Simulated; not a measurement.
## Screened interactions in TaO2 (1T sheet)

Wanted: the parameters of a Hubbard-Kanamori model for TaO2 (1T sheet).

Method: non-magnetic PBE, then constrained RPA, plane waves, PAW.

## (1) Set-up

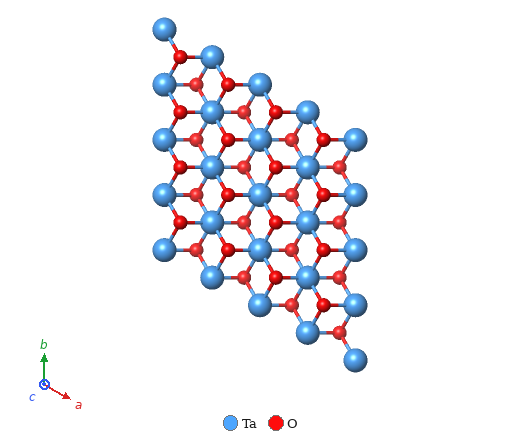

The cell as given, from above (tantalum blue, oxygen red). 4×4×1 cells are drawn. Some periodic images of atoms are drawn too.

The cell holds 3 atoms: 1 Ta and 2 O. Cell: a = 3.040 Å, b = 3.040 Å, c = 28.793 Å, α = 90.0°, β = 90.0°, γ = 120.0°. Vacuum lies along c.

The structure was relaxed with PBE. The structure was generated from a model, not taken from a measurement. The runs that relaxed it are not among those shown. The program's search for lower electronic states was switched off, so nothing shows that the state found is the lowest. Spin-orbit coupling is left out unless a step names it. The default PAW set here is soft_2. Its files were made with PBE. The Coulomb interaction is cut off across the vacuum.

## (2) PBE bands and orbital weights

This step: DFT, PBE, plane waves, PAW.

File input.yaml:

```yaml
crystal:
  lattice:
    - [2.14945948, -2.14945948, 0.0]
    - [-2.14945948, 0.0, -2.14945948]
    - [16.6235821, 16.6235821, -16.6235821]
  atoms:
    - { symbol: Ta, position: [0.0, 0.0, 0.3211981356] }
    - { symbol: O, position: [0.3333333333, 0.6666666667, 0.3602235692] }
    - { symbol: O, position: [0.6666666667, 0.3333333333, 0.282172702] }
  periodic: [true, true, false]
kpoints:
  mp_grid: { grid: [9, 9, 1] }
  band_path:
    path:
      - [0.0, 0.0, 0.0]
      - [0.5, 0.0, 0.0]
      - [0.33333333, 0.33333333, 0.0]
      - [0.0, 0.0, 0.0]
    npoints: 10
hamiltonian:
  xc: pbe
scf:
  occupations: { method: gaussian, width: 0.08 }
  n_extra_bands: 19
  max_iter: 150
  lower_state_search: "off"
output:
  eigenvalues: true
  forces: true
  stress: true
  fatbands: true
  write_density: true
  write_potential: true
  elf: true
  volumetric_format: npy
```

The run is started by

```console
> dft run input.yaml --threads 8 --pin off --max-ram 14745MiB --backend cpu --events-out ev --progress --plain --runs-dir out
```

Numbers of over 12 decimals in the logs are rounded to 6 here.

The program printed:

```text
scf.n_extra_bands = 19 over 13 filled bands (N_el = 25.0): the run solves 32 bands
Engine: dft, aarch64-unknown-linux-gnu
Pseudopotentials: kind: paw
Pseudopotential: Ta, paw, valence charge 13, recommended cutoff 420 eV (normal), Ta.paw
Pseudopotential: O, paw, valence charge 6, recommended cutoff 420 eV (normal), O.paw
Functional definition: PBE
  parameter kappa = 0.804
  parameter beta = 0.066725
  exchange = pbe_x(kappa = kappa, mu = beta*pi^2/3)
  correlation = pbe_c(beta = beta)
Crystal: 3 atoms, lattice volume = 230.412 Å³
Basis set: ecut = 420 eV, 4465 PW (Γ), exchange–correlation on 48×48×400 points (8 copies of the dense FFT grid, shifted against one another)
Bands: 32, of which v1, the nominal top of the filled ones, is band 13 counted from 1 (12 counted from 0)
Symmetry: 12 space group operations
Space group: P-3m1 (ITA 164), of the structure as read, at distance tolerance 6.1e-5 Å
k-points: 12 of 81
Non-local potential: Ta, projectors of the file, l = 0: 3, l = 1: 2, l = 2: 2, l = 3: 1
Non-local potential: O, projectors of the file, l = 0: 2, l = 1: 2, l = 2: 1
PAW form: soft (Blöchl's): semilocal exchange-correlation on the pseudo side does not see the compensation charge
PAW one-centre angular grid: Ta, 590 points (default); XC on 64 Gauss nodes
PAW one-centre angular grid: O, 110 points (default); XC on 64 Gauss nodes
Initial density: superposition of atomic densities (neutral atoms: chi_scale 0, normalization atom), corrected by the library's trained network
Initial wavefunctions: pseudopotential atomic-orbital guess
Functional: x = pbe(κ = 0.804, μ = 0.219515), c = pbe(β = 0.066725)
SCF iter   1: F=—  HF=-11069.091518 eV  |F-HF|=—  |Δ(HF+E_count)|=         —  Δρ=2.93e-3  dr2=1.32e-2  ethr=1.77e-3  ⟨swp⟩=11.7  Hψ=2996  notcnv=0  defer=81
preconditioner: auto → LDOS  [insulator: Δε(μ)=0.224 eV  Ē_g=17.693 eV  σ=0.080 eV  W_gap=0.72  n_scr=16 (ndim 8)  ℏωp=10.1 eV  f_vac=0.817  D(μ)=2.50/eV (n_scr^D=12)  ε∞_Penn≈1.3  β→1.0]
SCF iter   2: F=—  HF=-11069.092457 eV  |F-HF|=—  |Δ(HF+E_count)|=   9.39e-4  Δρ=1.27e-3  dr2=2.11e-3  ethr=5.29e-5  ⟨swp⟩=3.8  Hψ=869  notcnv=0  defer=163
SCF iter   3: F=—  HF=-11069.092045 eV  |F-HF|=—  |Δ(HF+E_count)|=   4.12e-4  Δρ=3.25e-4  dr2=2.34e-4  ethr=8.46e-6  ⟨swp⟩=3.1  Hψ=433  notcnv=0  defer=163
SCF iter   4: F=—  HF=-11069.092084 eV  |F-HF|=—  |Δ(HF+E_count)|=   3.86e-5  Δρ=9.28e-5  dr2=2.34e-5  ethr=9.37e-7  ⟨swp⟩=3.3  Hψ=434  notcnv=0  defer=163
SCF iter   5: F=—  HF=-11069.092051 eV  |F-HF|=—  |Δ(HF+E_count)|=   3.30e-5  Δρ=1.82e-5  dr2=7.11e-7  ethr=9.35e-8  ⟨swp⟩=3.0  Hψ=457  notcnv=0  defer=163
SCF iter   6: F=-11069.092052 eV  HF=-11069.092052 eV  |F-HF|=1.33e-7  |Δ(HF+E_count)|=   1.02e-6  Δρ=4.66e-6  dr2=5.62e-8  ethr=4.00e-10  ⟨swp⟩=36.8  Hψ=5727  notcnv=0
SCF 1 converged in 6 iterations: F = -11069.092052 eV  dr2 = 5.62e-8
  greatest PAW one-centre occupation: 0.999 electrons in one spin orbital (limit 2), on the Ta atom at site 0 (counted from 0), in its partial waves of l = 0
NSCF: frozen V_eff on 31 k-points
WARN: The input density's exchange-correlation potential varies sharply where the density is thin. Do not read a vacuum level from v_tot or v_xc, or from such a field of the output density. On a cell that repeats whose density bears no net charge and no dipole along the vacuum's axis use v_es (v_loc + v_h of the components); under efield.dipole_correction with no amplitude use v_es + v_field, which holds any external [...]
SCF converged after 6 iterations
Free energy (F): -11069.092052 eV
Harris-Foulkes:  -11069.092052 eV  (|F-HF|=1.33e-7)
Internal energy: -11069.084220 eV  (E = F + TS)
E sigma→0 (E₀):  -11069.088136 eV
Entropy (-TS):   -0.007832 eV (-2.611 meV/atom)
Fermi energy:    -5.090864 eV
--- Per-component energies (eV) ---
  E_band       = -638.990140
  E_kinetic    = 714.742782
  E_local      = -44733.984590  (includes V_loc(G=0)·N_el)
  E_nonlocal   = 109.721584
  E_hartree    = 21922.903069
  E_xc         = -365.376958
  E_vxc        = -391.424041  (∫ρ·V_xc dr)
  E_paw        = -8712.349341  (= ΣΔE_a)
  E_vpaw       = -183.844790  (= ΣTr[D̂ρ^β])
  E_aug_tail   = 0.005103  (compensation charges beyond the density's cutoff)
  E_ewald      = 19995.254132
  E_smearing   = -0.007832  (= −TS)
  E_closure    = -0.000000  (closes the sum)
  Σ components = -11069.092052   (vs F -11069.092052, Δ=0.00e0)
--- Forces (eV/Å), atoms counted from 1 ---
  atom   1  Ta     0.00000000     0.00000000     0.00000000
  atom   2  O     -0.00345537    -0.00345537     0.00345537
  atom   3  O      0.00345537     0.00345537    -0.00345537
  max |Σ_I F_I| component: 1.39e-17 eV/Å
--- 2D stress c σ (N/m, compression-positive) ---
        0.019126      -0.009563       0.009563
       -0.009563       0.019126       0.009563
        0.009563       0.009563       0.019126
  P = ½ c Tr σ = 0.0287 N/m
--- Band table (eV; the first three rows and the last of 12) ---
  k-point 0: bands = [... 9 lower, -9.6431, -9.1505, -9.1505, -4.9498, -4.9498, -3.4698, -2.3462, -0.4633 (-0.4647°), ... 15 higher]
  k-point 1: bands = [... 9 lower, -9.8048, -9.3900, -9.3733, -5.0285, -4.6120, -3.4346, -1.8350, -0.7706 (-0.7706°), ... 15 higher]
  k-point 2: bands = [... 9 lower, -10.9531, -9.7443, -9.1183, -5.2798, -3.8602, -3.3130, -1.2600, -0.2790 (-0.2790°), ... 15 higher]
  k-point 11: bands = [... 9 lower, -10.5071, -10.5071, -9.8829, -4.1475, -3.6381, -3.6381, 0.5963, 0.5963, ... 15 higher]
  ° read free of the cell's end (the report's vacuum.weakly_bound_levels)
  °? not known for the slab's own: over its row's bound_up_to_ev there, or no deeper under its free states than its continued_xc_part_ev in size
```

It took 2.5 s on 8 threads of Arm Neoverse V2, shared host; peak memory 0.65 GiB.

In the SCF lines HF is the Harris–Foulkes energy and dr2 the Hartree energy of the density residual, in eV; the loop may stop once dr2 is under the threshold and the program's other checks hold. Hψ counts applications of the Hamiltonian.

The electronic bands at the labelled points (eV, zero at the Fermi level):

| point | band 9 | band 10 | band 11 | band 12 | band 13 | band 14 | band 15 | band 16 |
| --- | --- | --- | --- | --- | --- | --- | --- | --- |
| Γ | -7.24 | -4.55 | -4.06 | -4.06 | 0.14 | 0.14 | 1.62 | 2.74 |
| M | -5.94 | -5.90 | -4.62 | -4.51 | -0.72 | 2.47 | 2.73 | 5.48 |
| K | -6.80 | -5.42 | -5.42 | -4.79 | 0.94 | 1.45 | 1.45 | 5.69 |
| Γ | -7.24 | -4.55 | -4.06 | -4.06 | 0.14 | 0.14 | 1.62 | 2.74 |

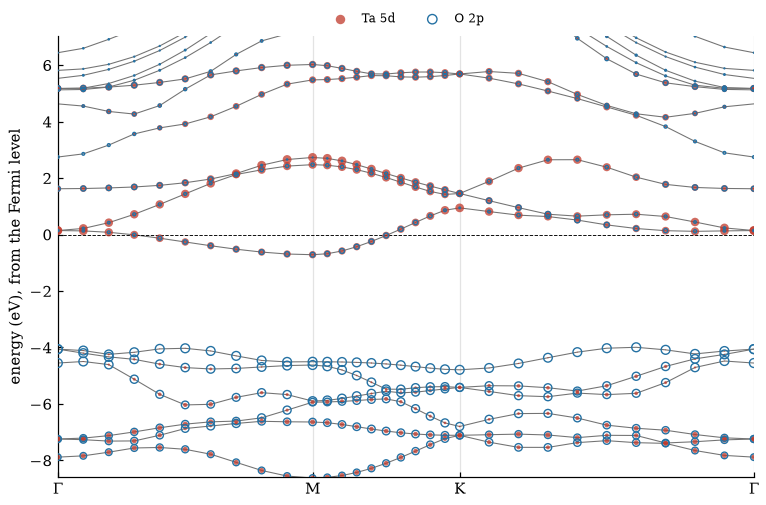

Electronic bands along the path; dots are coloured as in the legend, and their area grows with the weight.

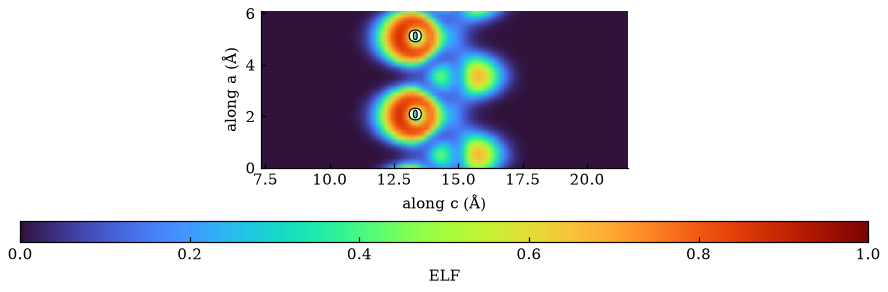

ELF in the ca plane at fractional y = 0.333, with atoms of O within 0.2 Å of it. It is the smooth field of the valence electrons, not physical close to the nuclei. The far vacuum is left out of the map.

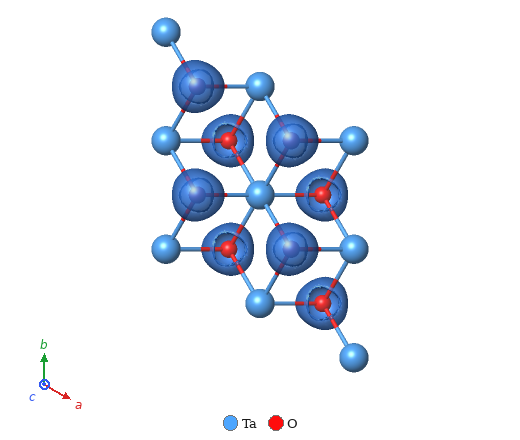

Surface of ELF = 0.79. 2×2×1 cells are drawn.

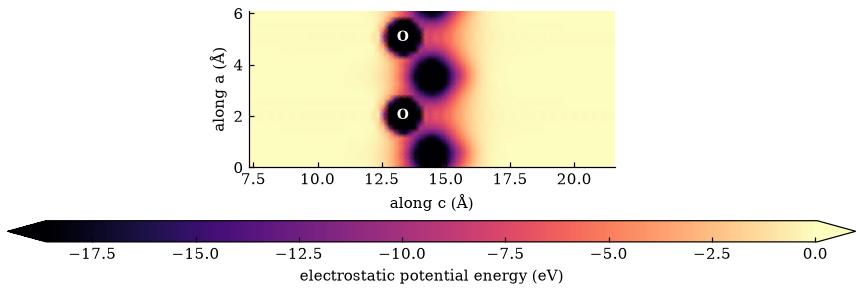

Electrostatic potential energy in the ca plane at fractional y = 0.333, with atoms of O within 0.2 Å of it. With pseudopotentials it is smooth inside the atoms' cores, unlike the true potential. The far vacuum is left out of the map.

## (3) Constrained RPA: Ta t2g, bands v1 to c2, 6×6×1 mesh, medium accuracy

Constrained RPA screens the interaction with every transition except those inside the target bands, which a later many-body model would treat itself.

This step: constrained RPA on PBE, plane waves, PAW.

input.yaml, the sections that differ from step 2:

```yaml
kpoints:
  mp_grid: { grid: [9, 9, 1] }
output:
  crpa:
    kmesh: [6, 6, 1]
    target_bands: [v1, c2]
    projections: [{ species: Ta, l: d, shell: 5, orbitals: [dxz, dyz, dxy] }]
  local_orbitals:
    kmesh: [12, 12, 1]
    orbitals: [{ species: Ta, l: d, shell: 5, orbitals: [dxz, dyz, dxy] }]
    window: { bands: [v1, c2] }
    seedname: lo
# crystal, hamiltonian, scf: as in step 2
```

The program printed:

```text
[...]
Crystal: 3 atoms, lattice volume = 230.412 Å³
Basis set: ecut = 420 eV, 4465 PW (Γ)
Bands: 32, of which v1, the nominal top of the filled ones, is band 13 counted from 1 (12 counted from 0)
Symmetry: 12 space group operations
[...]
k-points: 12 of 81
[...]
SCF iter   1: F=—  HF=-11069.091454 eV  |F-HF|=—  |Δ(HF+E_count)|=         —  Δρ=2.93e-3  dr2=1.32e-2  ethr=1.77e-3  ⟨swp⟩=11.7  Hψ=2996  notcnv=0  defer=81
[...]
SCF iter   6: F=-11069.092104 eV  HF=-11069.092104 eV  |F-HF|=2.04e-8  |Δ(HF+E_count)|=   9.13e-7  Δρ=4.68e-6  dr2=5.78e-8  ethr=4.00e-10  ⟨swp⟩=23.9  Hψ=4089  notcnv=0
SCF 1 converged in 6 iterations: F = -11069.092104 eV  dr2 = 5.78e-8
[...]
NSCF: frozen V_eff on 22 k-points
[...]
cRPA screening: q 1/36
cRPA screening: q 2/36
cRPA screening: q 8/36 (q-point 3)
cRPA screening: q 14/36 (q-point 4)
cRPA screening: q 17/36 (q-point 8)
cRPA screening: q 23/36 (q-point 9)
cRPA screening: q 35/36 (q-point 15)
SCF converged after 6 iterations
Free energy (F): -11069.092104 eV
[...]
Internal energy: -11069.084272 eV  (E = F + TS)
E sigma→0 (E₀):  -11069.088188 eV
Entropy (-TS):   -0.007832 eV (-2.611 meV/atom)
Fermi energy:    -5.090724 eV
[...]
--- Band table (eV; the first three rows and the last of 12) ---
  k-point 0: bands = [... 9 lower, -9.6430, -9.1504, -9.1504, -4.9496, -4.9496, -3.4696, -2.3453, -0.4667, ... 15 higher]
  k-point 1: bands = [... 9 lower, -9.8047, -9.3898, -9.3732, -5.0283, -4.6119, -3.4344, -1.8340, -0.7695, ... 15 higher]
  k-point 2: bands = [... 9 lower, -10.9529, -9.7441, -9.1181, -5.2797, -3.8601, -3.3129, -1.2593, -0.2776, ... 15 higher]
  k-point 11: bands = [... 9 lower, -10.5069, -10.5069, -9.8828, -4.1473, -3.6380, -3.6380, 0.5965, 0.5965, ... 15 higher]
  the weakly bound empty levels are not read free of the cell's end (no_gap_told)
--- cRPA (band scheme, projected local orbitals): target bands 13..15 (1-based), 3 Wannier function(s), 6×6×1 mesh, 30 bands' worth read of 35 solved, ecut_chi 136.0 eV, v(q+G=0) probe_charge, pair densities all_electron ---
  χ-basis size per q: N_G = 793..846
  window electrons = 1.0000, filled by tetrahedron_uncorrected; constrained ε̄⁻¹(q = 0, 0) head = 0.732364; min gauge Gram eig = 0.5740
  Kanamori averages over each shell's own Wannier functions (sites counted from 0, functions from 1):
    Site 0, 5D, 3 of 5 d orbitals (Wannier functions 1, 2, 3; wannier90's mr 2, 3, 5):
      screened: U = 4.3368 eV, U' = 3.7138 eV, J = 0.3047 eV
      screened, to within: U = 1.5e-2 eV, U' = 1.5e-2 eV, J = 7.1e-4 eV
      bare: V = 11.0789 eV, V' = 10.1754 eV, J = 0.4171 eV
  Hermiticity witness max|P − P†| over intra, direct and exchange elements: 6.22e-15 eV (screened), 4.14e-17 eV (bare)
  Reality witness max|Im| over intra, direct and exchange elements: 8.31e-17 eV (screened), 2.54e-17 eV (bare)
```

The job ended after 23 s (8 threads; peak memory 2 GiB; 2.6 min of CPU time).

Numbers from this step:

```yaml
u: 4.337 eV
u_prime_inter_orbital: 3.714 eV
j: 0.3047 eV
bare_v: 11.08 eV
bare_j: 0.4171 eV
stated_bound_on_u: 0.01460 eV
u_over_bare_v: 0.3914
electrons_in_the_window: 1.000
head_of_the_constrained_inverse_dielectric_matrix: 0.7324
least_eigenvalue_of_the_projection_s_overlap: 0.5740
target_functions: 3
bands_in_the_sums: 30
r_m_s_miss_of_the_model_bands: 2.06e-4 eV
width_of_the_target_bands: 3.445 eV
weight_of_the_projected_orbitals_in_the_window: 0.7889
```

On the Ta t2g shell, screening brings the on-site interaction from 11.1 eV down to U = 4.34 eV.

Kanamori averages over each shell's functions. Crpa shells, by row:

| site | element | shell | orbitals | U (eV) | U' (eV) | J (eV) | bare V (eV) | bare V' (eV) | bare J (eV) | bound on U (eV) |
| --- | --- | --- | --- | --- | --- | --- | --- | --- | --- | --- |
| 1 | Ta | 5D | 3 | 4.337 | 3.714 | 0.3047 | 11.08 | 10.18 | 0.4171 | 0.0146 |

Density-density elements U_iijj, eV. U matrix, by row:

| orbital | Ta1 dxz | Ta1 dyz | Ta1 dxy |
| --- | --- | --- | --- |
| Ta1 dxz | 4.337 | 3.714 | 3.714 |
| Ta1 dyz | 3.714 | 4.337 | 3.714 |
| Ta1 dxy | 3.714 | 3.714 | 4.337 |

Exchange elements U_ijji, eV. J matrix, by row:

| orbital | Ta1 dxz | Ta1 dyz | Ta1 dxy |
| --- | --- | --- | --- |
| Ta1 dxz | - | 0.305 | 0.305 |
| Ta1 dyz | 0.305 | - | 0.305 |
| Ta1 dxy | 0.305 | 0.305 | - |

Projected local orbitals of the target window. Electronic bands along the path, in eV, zero at the Fermi level; # counts the bands kept:

| point | #1 | #2 | #3 |
| --- | --- | --- | --- |
| Γ | 0.14 | 0.14 | 1.62 |
| M | -0.72 | 2.47 | 2.73 |
| K | 0.94 | 1.45 | 1.45 |
| Γ | 0.14 | 0.14 | 1.62 |

The same for Kohn-Sham, solved directly:

| point | #1 | #2 | #3 |
| --- | --- | --- | --- |
| Γ | 0.14 | 0.14 | 1.62 |
| M | -0.72 | 2.47 | 2.73 |
| K | 0.94 | 1.45 | 1.45 |
| Γ | 0.14 | 0.14 | 1.62 |

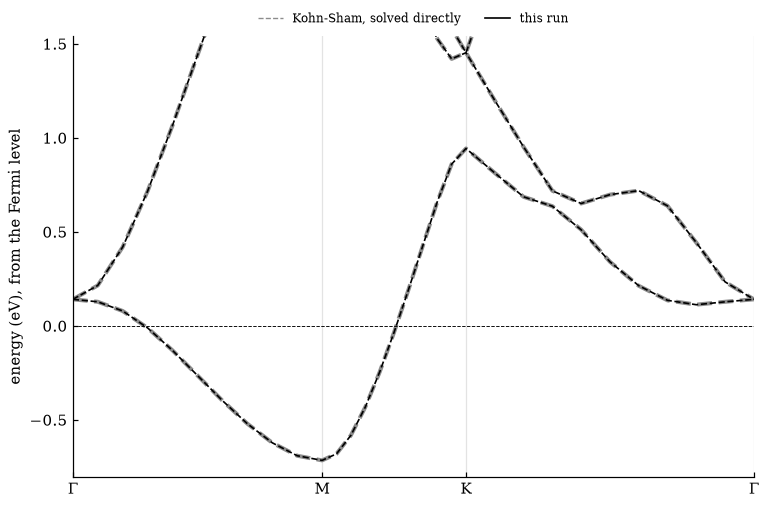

Electronic bands along the path; dashed: Kohn-Sham, solved directly.

Onsite levels, by row:

| orbital | level less Fermi level (eV) |
| --- | --- |
| Ta1 dxz | 1.2 |
| Ta1 dyz | 1.2 |
| Ta1 dxy | 1.2 |

Largest distinct elements between sites. Hoppings, by row:

| from | to | cell | distance (Å) | t (eV) |
| --- | --- | --- | --- | --- |
| Ta1 dxz | Ta1 dxz | 0 -1 0 | 3.04 | -0.6455 |
| Ta1 dyz | Ta1 dyz | 1 0 0 | 3.04 | 0.1912 |
| Ta1 dyz | Ta1 dxz | 0 1 0 | 3.04 | 0.0826 |
| Ta1 dxy | Ta1 dxz | 1 1 0 | 3.04 | -0.0695 |
| Ta1 dxy | Ta1 dxy | 1 -1 0 | 5.265 | -0.0341 |
| Ta1 dxy | Ta1 dxz | 2 2 0 | 6.08 | 0.0225 |
| Ta1 dyz | Ta1 dyz | 3 3 0 | 9.119 | -0.0199 |
| Ta1 dxy | Ta1 dxy | -2 0 0 | 6.08 | 0.0164 |
| Ta1 dxz | Ta1 dxz | 2 1 0 | 5.265 | 0.0133 |
| Ta1 dxz | Ta1 dxz | 1 -2 0 | 8.043 | 0.0123 |
| Ta1 dxy | Ta1 dxy | 2 2 0 | 6.08 | 0.0093 |
| Ta1 dyz | Ta1 dxy | -1 -2 0 | 5.265 | 0.0073 |

(Continued in part 2 of 2.)

[Paths, hosts, dates, memory and timing lines, banners, echoed tables and standing remarks are left out of the program output.]

[Logs are printed without paths, hosts, clocks, repeated set-up lines and the standing remarks that a program may print on its own settings, such as how far it seeks lower states.]

[Runs of the session that timed out or met a known fault of the program may be left out.]

[Hosts, paths, dates, database ids (printed as entryN), source tags and the programs' standing remarks are cut or masked in the printed files.]
